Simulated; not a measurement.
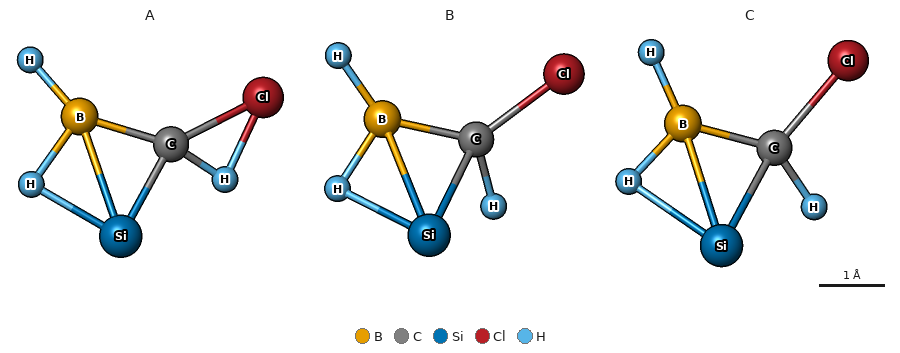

3 geometries from one relaxation of CH$_{3}$BClSi (charge +1), in shuffled order. A ball-and-stick model, seen at a tilt.

It is one of the separated reactants of a reaction.

Level of theory: RKS PBE-D4/def2-SVP. (force threshold 0.03 eV/Å; at most 250 steps)

> Order the frames from highest to lowest energy.

A, C, B. They are steps 0, 4, 12, at +2.723 eV, +0.164 eV relative to the last. The energy falls by 2.723 eV in 12 geometry steps. The largest force component goes from 6.5 to 0.0055 eV/Å. The atom that moves furthest after the best rigid fit is an H atom (0.68 Å). Largest moves by element: H 0.68 Å, Si 0.46 Å, Cl 0.42 Å, C 0.17 Å, B 0.13 Å. Some distances before and after: Cl–H 1.404 → 2.361 Å, C–Si 1.711 → 1.990 Å, H–Si 1.607 → 1.800 Å, B–Si 2.028 → 2.214 Å. Among the angles between lasting bonds that change: Cl–C–H 57.6° → 109.6°, B–C–H 155.6° → 115.4°, Si–C–H 91.9° → 68.8°.

Run time: the run behind this (7 atoms in its input) took 16 s (wall time) on 2 threads of Arm Neoverse V2. Launch command: `dft run in.yaml --threads 2 --pin off --events-out ev --progress --plain --max-ram 4352MiB`. The host was shared with other jobs. The program was a development build.
